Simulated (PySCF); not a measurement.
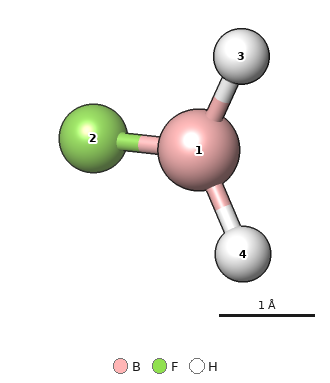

Figure 1. The starting structure (ball-and-stick view, seen at a tilt; atoms are numbered from 1 in the order of the input). Bond lengths as drawn: B–F 1.32 Å and B–H 1.20 Å.

**BH$_{2}$F: geometry relaxation**

System: BH$_{2}$F.
Method: RKS PBE0-D4/def2-TZVP, density fitting (PySCF 2.14.0).

Log
```
relax step 1: E = -3424.312774 eV, largest force component 0.2535 eV/A
relax step 2: E = -3424.315176 eV, largest force component 0.1009 eV/A
relax step 3: E = -3424.315590 eV, largest force component 0.0060 eV/A
```

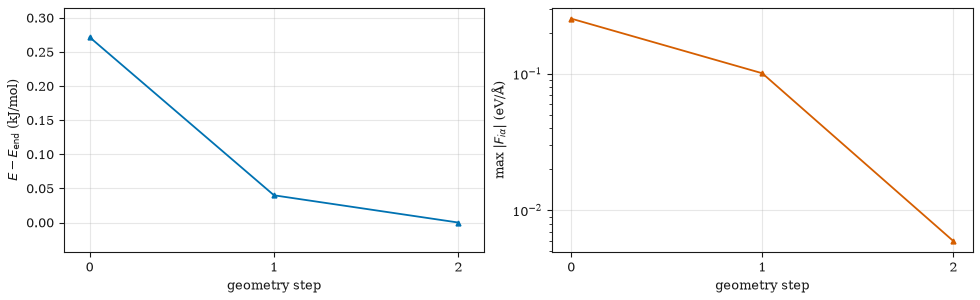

Figure 2. Progress of the relaxation, step by step (the first geometry is step 0 here and step 1 in the log).

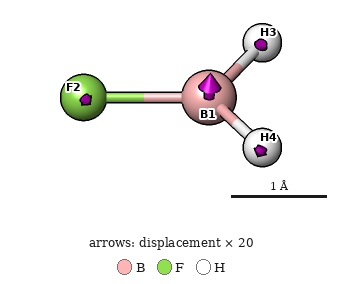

Figure 3. The starting structure with the displacements as pink arrows, magnified 20 times (ball-and-stick view, seen at a tilt). The two geometries are laid on each other by the best rigid fit. After 2 geometry steps the energy has fallen by 0.27 kJ/mol. The largest force component goes from 0.25 to 0.006 eV/Å. B1 moves most after the best rigid fit: 0.015 Å. By element the largest moves are B 0.015 Å, H 0.006 Å, F 0.006 Å. (Atoms are counted from 1 in the order of the input.)

```
Total energy -3424.315590 eV, <S^2> 0.0000
```

Trajectory as extended XYZ (Å, eV, eV/Å), 3 frames, from step=1 to step=3
```
4
Properties=species:S:1:pos:R:3:forces:R:3 step=1 energy=-3424.31277
B    -0.4662   -0.5997   -1.7225   -0.0376  -0.0605  -0.2535
F    -1.5103   -1.4060   -1.7282    0.0911   0.0835   0.0753
H     0.6234   -1.0928   -1.6528   -0.0257  -0.0066   0.0889
H    -0.6625    0.5760   -1.8450   -0.0260  -0.0151   0.0896
4
Properties=species:S:1:pos:R:3:forces:R:3 step=2 energy=-3424.31518
B    -0.4591   -0.5970   -1.7431    0.0022   0.0142   0.1009
F    -1.5028   -1.3991   -1.7195   -0.0059  -0.0088  -0.0308
H     0.6274   -1.0911   -1.6454   -0.0002   0.0011  -0.0359
H    -0.6613    0.5797   -1.8379    0.0055  -0.0056  -0.0351
4
Properties=species:S:1:pos:R:3:forces:R:3 step=3 energy=-3424.31559
B    -0.4559   -0.5941   -1.7389    0.0049   0.0039   0.0000
F    -1.4990   -1.3972   -1.7261   -0.0060  -0.0048  -0.0004
H     0.6310   -1.0883   -1.6481    0.0020   0.0002   0.0001
H    -0.6574    0.5818   -1.8405    0.0008   0.0020  -0.0001
```

This output came from the following input.

Input
```python
import json, numpy as np
from pyscf import gto, scf, dft, mp, cc
EV, BOHR = 27.211386245988, 0.529177210903
mol = gto.M(atom="""
B -0.466209 -0.599694 -1.722521
F -1.510261 -1.405969 -1.728199
H 0.623449 -1.092796 -1.652785
H -0.662550 0.575967 -1.844973
""", basis="def2-tzvp", charge=0, spin=0, max_memory=7225, verbose=0)
def mean_field(mol, dm=None):
    mf = dft.RKS(mol, xc="pbe0").density_fit()
    mf.conv_tol = 1e-9; mf.grids.level = 4
    mf.kernel(dm0=dm)
    if not mf.converged: mf = mf.newton().run(mf.mo_coeff, mf.mo_occ)
    assert mf.converged
    return mf
def d4(mol):
    from pyscf.dispersion.dftd4 import DFTD4Dispersion
    real = gto.M(atom=[(mol.atom_pure_symbol(i), mol.atom_coord(i)) for i in range(4)], unit='B', charge=mol.charge, spin=None, basis='def2-svp', verbose=0)
    r = DFTD4Dispersion(real, xc="pbe0", atm=True).get_dispersion(grad=True); return r["energy"], r["gradient"]
def energy_and_gradient(mol, dm=None):
    mf = mean_field(mol, dm); e, g = d4(mol)
    return mf, (mf.e_tot + e) * EV, (mf.nuc_grad_method().kernel()[:4] + g) * EV / BOHR
out = {}
# rational-function steps on a BFGS-updated Hessian; the first Hessian (eV/A^2) comes from GFN2-xTB
H = np.load("h0.npy"); x = mol.atom_coords(unit="A").ravel(); dm = old = None; trust = 0.2; steps = []
for it in range(90):
    mol.set_geom_(x.reshape(-1, 3), unit="A"); mf, e, g = energy_and_gradient(mol, dm); g = g.ravel(); dm = mf.make_rdm1()
    print(f"relax step {it + 1}: E = {e:.6f} eV, largest force component {abs(g).max():.4f} eV/A", flush=True); steps.append([e, x.reshape(-1, 3).tolist(), (-g).reshape(-1, 3).tolist()])
    if abs(g).max() < 0.008: out['converged'] = True; break
    if old is not None:
        s, z = x - old[0], g - old[1]
        if s @ z > 1e-8: H = H + np.outer(z, z) / (s @ z) - np.outer(H @ s, H @ s) / (s @ H @ s)
        trust = max(0.03, trust / 2) if e > old[2] + 1e-4 else min(0.35, trust * 1.3)
    w, V = np.linalg.eigh(H); w = np.maximum(abs(w), 0.08); f = V.T @ g; M = np.diag(np.append(w, 0.0)); M[-1, :-1] = M[:-1, -1] = f
    dx = V @ (-f / (w - np.linalg.eigvalsh(M)[0])); big = np.linalg.norm(dx.reshape(-1, 3), axis=1).max(); dx *= min(1, trust / big)
    old = (x, g, e); x = x + dx
out.update(energy=e, forces=steps[-1][2], positions=steps[-1][1], steps=steps)
out['s2'] = mf.spin_square()[0]; out['nelec'] = mol.nelec
print(f"Total energy {out['energy']:.6f} eV, <S^2> {out['s2']:.4f}")
json.dump(out, open("out.json", "w"), default=float)
```

Command:
```bash
OMP_NUM_THREADS=4 python run.py
```

Summary

| quantity | value |
| --- | --- |
| outcome | converged |
| total energy | −3424.3156 eV |
| largest force (length of the vector) at the end | 0.008 eV/Å |
| hardware | 4 threads of Arm Neoverse V1, 23 GiB of memory available, shared host |
| wall time | 4.4 s (CPU time 13 s) |
| peak memory | 0.73 GiB |
